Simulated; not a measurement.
# Single-point calculation of EuF₂

- system: EuF₂ (I4/mmm, 6 atoms in the cell)
- method: DFT PBE+U, scalar-relativistic, plane waves, PAW, Ueff = 6 eV on Eu f, spin-polarised

The structure was built on a prototype by a generator; it need not be a known phase. It belongs to a series of runs on one base structure; here: coarse mesh, to find the state of the open shells. Figures and captions count atoms from 1; the log counts them from 0 in places.

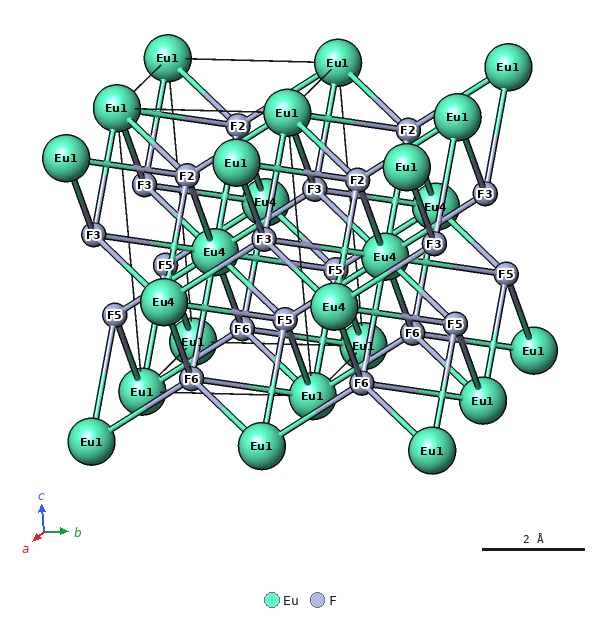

The input geometry (ball-and-stick view of the reduced cell, repeated 2 × 2 × 1, seen slightly off an axis; atoms are numbered from 1 in the order of the input). An atom can appear more than once, as a periodic image.

### Summary

```tsv
quantity	value
outcome	converged
space group (tolerance 0.01 Å)	I4/mmm (139)
electrons treated	62
free energy	−20775.8448 eV
Fermi energy	10.778 eV
gap on the k-point mesh	2.45 eV
net moment of the cell	0.00 μB
integrated absolute moment	14.06 μB
pressure	0.16 GPa
largest force (length of the vector)	0.001 eV/Å
hardware	2 threads of Arm Neoverse V2, 24 GiB of memory available, shared host
wall time	68 s (CPU time 2.2 min)
peak memory	0.76 GiB
```

### Notes

Warnings of the run: the state was not tested for a lower one. DFT+U on an f shell has many self-consistent states, and spin–orbit coupling is left out here.

### Input file
```yaml
crystal:
  lattice:
    - [-1.7227231474, 1.7227231474, 3.7358730223]
    - [3.4454462948, -3.4454462948, 7.4717460447]
    - [1.7227231474, 1.7227231474, -3.7358730223]
  atoms:
    - { symbol: Eu, position: [1.0, 1.0, 1.0], spin: 7.0 }
    - { symbol: F, position: [0.3408044979, 0.170402249, 0.0] }
    - { symbol: F, position: [0.6591955021, 0.329597751, 0.0] }
    - { symbol: Eu, position: [1.0, 0.5, 1.0], spin: -7.0 }
    - { symbol: F, position: [0.3408044979, 0.670402249, 0.0] }
    - { symbol: F, position: [0.6591955021, 0.829597751, 0.0] }
basis:
  ecutwfc: 420
  ecutrho_ratio: 4
kpoints:
  mp_grid: { grid: [6, 6, 6] }
hamiltonian:
  xc: pbe
  hubbard: { sites: [{ species: Eu, l: f, u_eff: 6.0 }] }
scf:
  occupations: { method: gaussian, width: 0.05 }
output:
  forces: true
  stress: true
  eigenvalues: true
  populations: true
  hubbard: { sites: [{ species: Eu, l: f }] }
magnetization:
  spin_polarized: true
```

Command:
```bash
dft run input.yaml --threads 2 --pin off --max-ram 2662MiB --backend cpu --events-out ev --progress --plain --runs-dir out
```

### Output
```
Eu: projections on atomic orbitals take those of the free atom [Kr 4d10] 4f7 5s2 5p6 5d0 6s2, of charge +0.00 (hamiltonian.pseudopotentials.projection_atoms); the dataset's partial waves leave at most 1.0e-3 of an orbital's norm unspanned inside its sphere
F: projections on atomic orbitals take those of the free atom [He] 2s2 2p5, of charge +0.00 (hamiltonian.pseudopotentials.projection_atoms); the dataset's partial waves leave at most 1.6e-8 of an orbital's norm unspanned inside its sphere
Engine: dft, aarch64-unknown-linux-gnu
Pseudopotentials: kind: paw
Pseudopotential: Eu, paw, valence charge 17, recommended cutoff 420 eV (normal), Eu.paw
Pseudopotential: F, paw, valence charge 7, recommended cutoff 420 eV (normal), F.paw
Functional definition: PBE
  parameter kappa = 0.804
  parameter beta = 0.06672455060314922
  exchange = pbe_x(kappa = kappa, mu = beta*pi^2/3)
  correlation = pbe_c(beta = beta)
Crystal: 6 atoms, lattice volume = 88.698 Å³
Basis set: ecut = 420 eV, 1715 PW (Γ), exchange–correlation on 60×120×60 points (8 copies of the dense FFT grid, shifted against one another)
Bands: 49, of which v1, the nominal top of the filled ones, is band 31 counted from 1 (30 counted from 0)
Symmetry: 4 space group operations
Space group: C2/m (ITA 12), of the structure as read, at distance tolerance 4.5e-5 Å
Magnetic group: BNS 12.63 (UNI 70), of the structure as read, at distance tolerance 4.5e-5 Å
k-points: 68 of 216
Non-local potential: Eu, projectors of the file, l = 0: 3, l = 1: 2, l = 2: 2, l = 3: 3
Non-local potential: F, projectors of the file, l = 0: 2, l = 1: 2, l = 2: 1
PAW form: soft (Blöchl's): semilocal exchange-correlation on the pseudo side does not see the compensation charge
PAW one-centre angular grid: Eu, 590 points (default); XC on 64 Gauss nodes
PAW one-centre angular grid: F, 110 points (default); XC on 64 Gauss nodes
Initial density: superposition of atomic densities (chi_scale 0.1, normalization cell)
Starting magnetic order: antiferromagnet; a translation exchanges its spin sublattices: spin-degenerate at every k-point
Initial wavefunctions: pseudopotential atomic-orbital guess
Functional: x = pbe(κ = 0.804, μ = 0.2195149727645171), c = pbe(β = 0.06672455060314922)
SCF iter   1: F=—  HF=-20772.923477 eV  |F-HF|=—  |Δ(HF+E_count)|=         —  Δρ=6.95e-2 (↑6.94e-2 ↓6.95e-2)  dr2=9.74e0  dr2_m=1.17e0  M=-0.002 μB ∫|m|=13.867 μB  β_m=0.30  ethr=3.10e-3  ⟨swp⟩=5.1  Hψ=24203  notcnv=0  defer=152
preconditioner: auto → Kerker (q_TF=auto, 2.570 Å⁻¹)  [metal: Δε(μ)=0.054 eV  Ē_g=16.902 eV  σ=0.050 eV  W_gap=0.48  n_scr=24 (ndim 8)  ℏωp=30.0 eV  f_vac=0.000  D(μ)=0.52/eV (n_scr^D=2)]
spin=Collinear: Kerker preconditioning applied to the charge; magnetization (m = ρ↑ − ρ↓) channel mixes plain (no charge-response kernel on spin).
SCF iter   2: F=—  HF=-20773.052721 eV  |F-HF|=—  |Δ(HF+E_count)|=   1.29e-1  Δρ=4.15e-2 (↑4.15e-2 ↓4.14e-2)  dr2=3.37e0  dr2_m=5.34e-1  M=-0.000 μB ∫|m|=13.943 μB  β_m=0.48  ethr=3.10e-3  ⟨swp⟩=2.8  Hψ=13922  notcnv=0
SCF iter   3: F=—  HF=-20775.335590 eV  |F-HF|=—  |Δ(HF+E_count)|=    2.28e0  Δρ=1.53e-2 (↑1.53e-2 ↓1.53e-2)  dr2=4.57e-1  dr2_m=4.78e-2  M=-0.000 μB ∫|m|=14.052 μB  β_m=0.73  ethr=3.10e-3  ⟨swp⟩=3.7  Hψ=17078  notcnv=0  defer=1
SCF iter   4: F=—  HF=-20775.799215 eV  |F-HF|=—  |Δ(HF+E_count)|=   4.64e-1  Δρ=3.51e-3 (↑3.31e-3 ↓3.51e-3)  dr2=2.75e-2  dr2_m=2.61e-3  M=0.000 μB ∫|m|=14.068 μB  β_m=0.82  ethr=7.37e-4  ⟨swp⟩=4.0  Hψ=16300  notcnv=0
SCF iter   5: F=—  HF=-20775.836090 eV  |F-HF|=—  |Δ(HF+E_count)|=   3.69e-2  Δρ=1.51e-3 (↑1.51e-3 ↓1.44e-3)  dr2=5.70e-3  dr2_m=7.26e-5  M=-0.000 μB ∫|m|=14.065 μB  β_m=0.91  ethr=4.44e-5  ⟨swp⟩=3.5  Hψ=13286  notcnv=0  defer=8
SCF iter   6: F=—  HF=-20775.844909 eV  |F-HF|=—  |Δ(HF+E_count)|=   8.82e-3  Δρ=1.37e-3 (↑1.11e-3 ↓1.37e-3)  dr2=3.87e-3  dr2_m=1.90e-4  M=0.000 μB ∫|m|=14.060 μB  β_m=0.79  ethr=9.20e-6  ⟨swp⟩=3.3  Hψ=14199  notcnv=0  defer=1
SCF iter   7: F=—  HF=-20775.844480 eV  |F-HF|=—  |Δ(HF+E_count)|=   4.29e-4  Δρ=2.68e-4 (↑2.50e-4 ↓2.68e-4)  dr2=1.30e-4  dr2_m=2.24e-5  M=0.000 μB ∫|m|=14.062 μB  β_m=0.90  ethr=6.25e-6  ⟨swp⟩=2.5  Hψ=12319  notcnv=0
SCF iter   8: F=—  HF=-20775.844748 eV  |F-HF|=—  |Δ(HF+E_count)|=   2.67e-4  Δρ=8.37e-5 (↑8.37e-5 ↓8.07e-5)  dr2=1.70e-5  dr2_m=2.40e-7  M=0.000 μB ∫|m|=14.062 μB  β_m=0.95  ethr=2.09e-7  ⟨swp⟩=2.1  Hψ=12639  notcnv=0
Initial density: handed on by an earlier stage of this run
iter 1 solved again at ethr=2.88e-8 eV; its pass at ethr=1.61e-6 eV (dr2=1.79e-5 eV) is discarded
SCF iter   1: F=—  HF=-20775.844750 eV  |F-HF|=—  |Δ(HF+E_count)|=         —  Δρ=8.20e-5 (↑8.20e-5 ↓8.08e-5)  dr2=1.75e-5  dr2_m=1.49e-7  M=0.000 μB ∫|m|=14.062 μB  ethr=2.88e-8  ⟨swp⟩=2.9  Hψ=46808  notcnv=0
iteration 1: the SCF starts in the orbital order of the open f shells that the search before it chose, by its bands or by converging an SCF in each of two, with that order's moments; no other order was found more than 0.2 meV higher (one found slightly lower counts as degenerate)
preconditioner: auto → Resta (q_TF=auto, 2.570 Å⁻¹)  ε∞=4.4  [insulator: Δε(μ)=2.451 eV  Ē_g=16.376 eV  σ=0.050 eV  W_gap=1.00  n_scr=24 (ndim 8)  ℏωp=30.0 eV  f_vac=0.026  D(μ)=0.00/eV (n_scr^D=0)  ε∞_Penn≈4.4]
spin=Collinear: Resta preconditioning applied to the charge; magnetization (m = ρ↑ − ρ↓) channel mixes plain (no charge-response kernel on spin).
SCF iter   2: F=—  HF=-20775.844778 eV  |F-HF|=—  |Δ(HF+E_count)|=         —  Δρ=1.01e-4 (↑9.58e-5 ↓1.01e-4)  dr2=2.03e-5  dr2_m=1.60e-7  M=0.000 μB ∫|m|=14.062 μB  β_m=0.30  ethr=2.82e-8  ⟨swp⟩=2.1  Hψ=11066  notcnv=0
Mixer restart at iter 2: flushing history
SCF iter   3: F=—  HF=-20775.844772 eV  |F-HF|=—  |Δ(HF+E_count)|=   5.27e-6  Δρ=3.48e-5 (↑3.25e-5 ↓3.48e-5)  dr2=2.75e-6  dr2_m=2.72e-8  M=0.000 μB ∫|m|=14.062 μB  β_m=0.38  ethr=2.82e-8  ⟨swp⟩=2.0  Hψ=8228  notcnv=0
SCF iter   4: F=—  HF=-20775.844772 eV  |F-HF|=—  |Δ(HF+E_count)|=   6.54e-7  Δρ=6.72e-6 (↑6.72e-6 ↓6.53e-6)  dr2=1.56e-7  dr2_m=9.50e-10  M=0.000 μB ∫|m|=14.062 μB  β_m=0.69  ethr=4.44e-9  ⟨swp⟩=2.2  Hψ=9609  notcnv=0
iter 5 met the thresholds in force, and the SCF goes on: an eigenvalue changes by 0.32 meV, over its tolerance of 0.07 meV (output.eigenvalues, Limitations)
SCF iter   5: F=-20775.844772 eV  HF=-20775.844772 eV  |F-HF|=7.53e-10  |Δ(HF+E_count)|=   4.16e-8  Δρ=1.80e-6 (↑1.80e-6 ↓1.12e-6)  dr2=6.55e-9  dr2_m=3.54e-10  M=0.000 μB ∫|m|=14.062 μB  β_m=0.61  ethr=1.61e-10  ⟨swp⟩=4.7  Hψ=26922  notcnv=0
SCF iter   6: F=-20775.844772 eV  HF=-20775.844772 eV  |F-HF|=2.42e-9  |Δ(HF+E_count)|=         —  Δρ=8.24e-7 (↑8.12e-7 ↓8.24e-7)  dr2=1.84e-9  dr2_m=6.47e-11  M=0.000 μB ∫|m|=14.062 μB  β_m=0.61  ethr=1.06e-11  ⟨swp⟩=1.5  Hψ=18482  notcnv=0
Mixer restart at iter 6: flushing history
SCF iter   7: F=-20775.844772 eV  HF=-20775.844772 eV  |F-HF|=9.75e-10  |Δ(HF+E_count)|=   1.88e-9  Δρ=4.43e-7 (↑4.20e-7 ↓4.43e-7)  dr2=5.71e-10  dr2_m=4.25e-12  M=0.000 μB ∫|m|=14.062 μB  ethr=2.96e-12  ⟨swp⟩=1.2  Hψ=17508  notcnv=0
SCF 1 converged in 7 iterations: F = -20775.844772 eV  dr2 = 5.71e-10
  greatest PAW one-centre occupation: 1.000 electrons in one spin orbital (limit 2), on the Eu atom at site 3 (counted from 0), in its partial waves of l = 0
SCF converged after 15 iterations (8 of them in the search for the orbital order of the open f shells)
an eigenvalue changed by more than its tolerance at an iteration that met the thresholds in force, so the SCF went on 1 time: the last check found none over its tolerance
Magnetization: 0.0000 μB (31.0000 up, 31.0000 down)
Absolute magnetization: 14.0630 μB (∫|ρ↑−ρ↓|, with the PAW one-centre terms)
Spin contamination: 7.0104 ħ² per cell (⟨S²⟩ above its minimum at these occupations)
Per-site moments (μB) at R_I (Å): [(6.78314702417809, 1.0503919220671973), (-0.002405862099235328, 0.9813113992837305), (0.002405863026299353, 0.9813113992837305), (-6.783146823686516, 1.0503919220671973), (0.0024058630262998922, 0.9813113992837299), (-0.002405862099235327, 0.9813113992837299)]
Free energy (F): -20775.844772 eV
Harris-Foulkes:  -20775.844772 eV  (|F-HF|=9.75e-10)
Internal energy: -20775.844772 eV  (E = F + TS)
E sigma→0 (E₀):  -20775.844772 eV
Fermi energy:    10.778400 eV
--- Per-component energies (eV) ---
  E_band       = -26.578017
  E_kinetic    = 1523.820557
  E_local      = -5396.498084  (includes V_loc(G=0)·N_el)
  E_nonlocal   = 1264.014449
  E_hartree    = 2081.562975
  E_xc         = -673.138956
  E_vxc        = -814.212785  (∫ρ·V_xc dr)
  E_hubbard    = 0.179528  (on-site DFT+U / exact-exchange correction)
  E_vhub       = -41.671493  (the Hubbard potential's part of the band-sum identity)
  E_paw        = -13590.078638  (= ΣΔE_a)
  E_vpaw       = -725.164757  (= ΣTr[D̂ρ^β])
  E_aug_tail   = 0.008212  (compensation charges beyond the density's cutoff)
  E_ewald      = -5985.714814
  E_smearing   = -0.000000  (= −TS)
  E_closure    = -0.000000  (closes the sum)
  Σ components = -20775.844772   (vs F -20775.844772, Δ=0.00e0)
--- Forces (eV/Å), atoms counted from 1 ---
  atom   1  Eu     0.00000000     0.00000000    -0.00000000
  atom   2  F     -0.00086728    -0.00000000     0.00004292
  atom   3  F      0.00086814     0.00000000    -0.00004225
  atom   4  Eu     0.00000000    -0.00000000     0.00000000
  atom   5  F     -0.00086814    -0.00000000     0.00004225
  atom   6  F      0.00086728     0.00000000    -0.00004292
  max |Σ_I F_I| component: 1.08e-19 eV/Å
--- Stress (GPa, compression-positive) ---
        0.268657      -0.000000      -0.005855
       -0.000000       0.111856       0.000000
       -0.005855       0.000000       0.087191
  P = ⅓ Tr σ = 0.1559 GPa (1.559 kbar)
--- Band table (eV; the first three rows and the last of 136) ---
  k-point 0 ↑: bands = ["-29.4060", "-26.2662", "-12.9718", "-12.9707", "-12.3573", "-12.1315", "-8.3070", "-8.0428", "-8.0097", "-5.9521", "-5.7208", "-5.5982", "4.2473", "4.8298", "5.1491", "5.5726", "5.5732", "5.6151", "6.0964", "6.2011", "6.3985", "6.4029", "6.7125", "7.3005", "9.1954", "9.2488", "9.3589", "9.3766", "9.3923", "9.4493", "9.4520", "12.4583", "13.0904", "14.0492", "14.7452", "16.7943", "17.1375", "17.2632", "18.1794", "18.3349", "18.5436", "18.6682", "18.8608", "19.4350", "19.8965", "20.0106", "20.0156", "20.0713", "20.1044"]
  k-point 1 ↑: bands = ["-29.3911", "-26.2473", "-12.9718", "-12.9311", "-12.3408", "-12.1793", "-8.3038", "-8.1677", "-8.0348", "-5.9823", "-5.8105", "-5.7017", "4.4287", "4.9901", "5.0685", "5.2993", "5.4896", "5.6930", "5.9409", "6.1420", "6.3309", "6.3877", "6.7244", "7.2274", "9.2207", "9.2420", "9.2899", "9.3652", "9.3690", "9.4309", "9.4606", "13.6149", "14.4694", "14.8248", "15.2680", "16.3467", "16.5737", "17.0282", "17.2507", "17.2951", "17.6076", "18.2799", "18.6622", "19.9013", "19.9653", "20.0202", "20.0534", "20.0969", "20.1273"]
  k-point 2 ↑: bands = ["-29.3612", "-26.2080", "-12.9329", "-12.8586", "-12.3412", "-12.2979", "-8.4560", "-8.3410", "-7.9895", "-6.1875", "-6.0042", "-5.6530", "4.3471", "4.8058", "4.9909", "5.0687", "5.4547", "5.5188", "6.1426", "6.3243", "6.3623", "6.4262", "6.7242", "7.0901", "9.1732", "9.2421", "9.3075", "9.3469", "9.3619", "9.4367", "9.5170", "14.5092", "15.2229", "15.4958", "15.9168", "16.5560", "16.6351", "16.9282", "17.1905", "17.4846", "18.0302", "18.4928", "18.8963", "19.9593", "20.0293", "20.0627", "20.0769", "20.0813", "20.1289"]
  k-point 67 ↓: bands = ["-29.3981", "-26.2569", "-12.9041", "-12.8477", "-12.5367", "-12.4959", "-8.2758", "-8.0274", "-7.8384", "-6.0003", "-5.6267", "-5.5492", "4.6999", "4.7166", "5.5321", "5.5924", "5.6118", "5.7422", "6.1656", "6.2279", "6.4633", "6.5478", "6.6910", "6.8111", "9.1979", "9.2362", "9.2917", "9.3618", "9.4185", "9.4672", "9.5445", "12.8147", "13.7339", "15.0072", "15.1283", "15.7067", "15.8978", "16.9042", "17.1953", "18.1302", "18.2813", "18.4250", "19.1622", "19.7674", "19.8328", "20.0191", "20.0203", "20.0828", "20.1464"]
Occupation matrices written to [file]
--- Löwdin populations: 6 sites ---
  site symbol       q [e]    m [muB]
     0     Eu     16.1177     7.0171
     1      F      7.4180    -0.0019
     2      F      7.4180     0.0019
     3     Eu     16.1177    -7.0171
     4      F      7.4180     0.0019
     5      F      7.4180    -0.0019
  spilling = 0.001491 (of n_electrons = 62.000000)
--- Occupation matrices: 2 shells (run DFT+U table (all-electron-ortho-atomic); ε = 1.31e-5) ---
  Eu0 f_4F: site group D4h (4/mmm); on the run's cell C2h (2/m)
  Eu0 f_4F up     Tr n = 6.9875  λ = 0.995 0.996 0.999 0.999 0.999 1.000 1.000  [y(3x2-y2) 0.78 Eu(1.00)/Au(1.00) | x(x2-3y2) 0.79 Eu(1.00)/Bu(1.00) | z3 1.00 A2u(1.00)/Bu(1.00) | z(x2-y2) 1.00 B2u(1.00)/Bu(1.00) | xyz 1.00 B1u(1.00)/Au(1.00) | 2× xz2 0.39 Eu(1.00)/Au(0.50)]
  Eu0 f_4F dn     Tr n = 0.0176  λ = 0.001 0.002 0.002 0.002 0.002 0.004 0.005  [z(x2-y2) 1.00 B2u(1.00)/Bu(1.00) | yz2 0.92 Eu(1.00)/Au(1.00) | xz2 0.95 Eu(1.00)/Bu(1.00) | 2× x(x2-3y2) 0.48 Eu(1.00)/Au(0.50) | xyz 1.00 B1u(1.00)/Au(1.00) | z3 1.00 A2u(1.00)/Bu(1.00)]
  Eu3 f_4F: site group D4h (4/mmm); on the run's cell C2h (2/m)
  Eu3 f_4F up     Tr n = 0.0176  λ = 0.001 0.002 0.002 0.002 0.002 0.004 0.005  [z(x2-y2) 1.00 B2u(1.00)/Bu(1.00) | yz2 0.92 Eu(1.00)/Au(1.00) | xz2 0.95 Eu(1.00)/Bu(1.00) | 2× x(x2-3y2) 0.48 Eu(1.00)/Au(0.50) | xyz 1.00 B1u(1.00)/Au(1.00) | z3 1.00 A2u(1.00)/Bu(1.00)]
  Eu3 f_4F dn     Tr n = 6.9875  λ = 0.995 0.996 0.999 0.999 0.999 1.000 1.000  [y(3x2-y2) 0.78 Eu(1.00)/Au(1.00) | x(x2-3y2) 0.79 Eu(1.00)/Bu(1.00) | z3 1.00 A2u(1.00)/Bu(1.00) | z(x2-y2) 1.00 B2u(1.00)/Bu(1.00) | xyz 1.00 B1u(1.00)/Au(1.00) | 2× xz2 0.39 Eu(1.00)/Au(0.50)]
  Tr n, λ and their labels are of the run-group-symmetrised matrices; stabiliser: 8 of 16 elements of G0×{1,Θ} (closed), max defect 1.9e-8 at τ = 2.8e-6
```

### File populations.tsv
```
# site	symbol	l	j	q_up	q_dn
# orbitals = lowdin
# n_electrons = 62.000000
# spilling = 0.001491
# projection_atom_Eu: [Kr 4d10] 4f7 5s2 5p6 5d0 6s2
# projection_atom_F: [He] 2s2 2p5
0	Eu	0_5S	-	0.951516	0.953084
0	Eu	0_6S	-	0.136668	0.127776
0	Eu	1_5P	-	2.973128	2.963584
0	Eu	2_5D	-	0.515939	0.482545
0	Eu	3_4F	-	6.990167	0.023294
1	F	0_2S	-	0.921784	0.921430
1	F	1_2P	-	2.786303	2.788527
2	F	0_2S	-	0.921430	0.921784
2	F	1_2P	-	2.788527	2.786303
3	Eu	0_5S	-	0.953084	0.951517
3	Eu	0_6S	-	0.127776	0.136668
3	Eu	1_5P	-	2.963584	2.973128
3	Eu	2_5D	-	0.482545	0.515939
3	Eu	3_4F	-	0.023294	6.990167
4	F	0_2S	-	0.921430	0.921784
4	F	1_2P	-	2.788527	2.786303
5	F	0_2S	-	0.921784	0.921430
5	F	1_2P	-	2.786303	2.788527
```

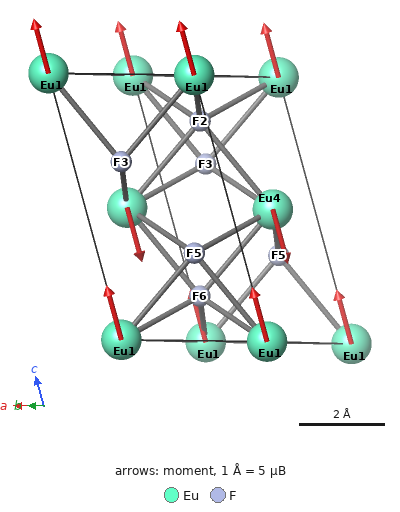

Magnetic moments of the sites as red arrows (ball-and-stick view of the reduced cell, seen at an oblique angle; atoms are numbered from 1 in the order of the input); small moments hardly show. The run is collinear, so the axis drawn is arbitrary. Site moments: Eu1 (6.78 μB); Eu4 (−6.78 μB). They are counted near the atoms and needn't add up to the moment of the cell.

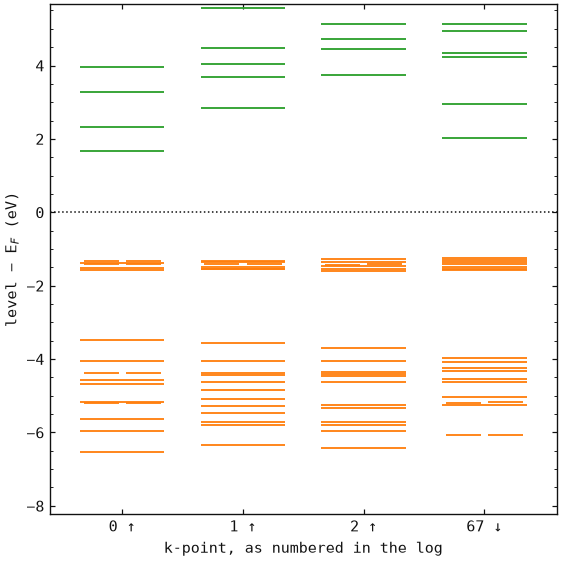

Kohn–Sham levels near the Fermi level (dotted) at the few k-points that the log prints; levels within 0.02 eV of each other stand side by side. Among these points the highest filled and lowest empty levels are 2.91 eV apart; the gap on the full mesh, 2.45 eV, has an edge at a point that isn't printed.
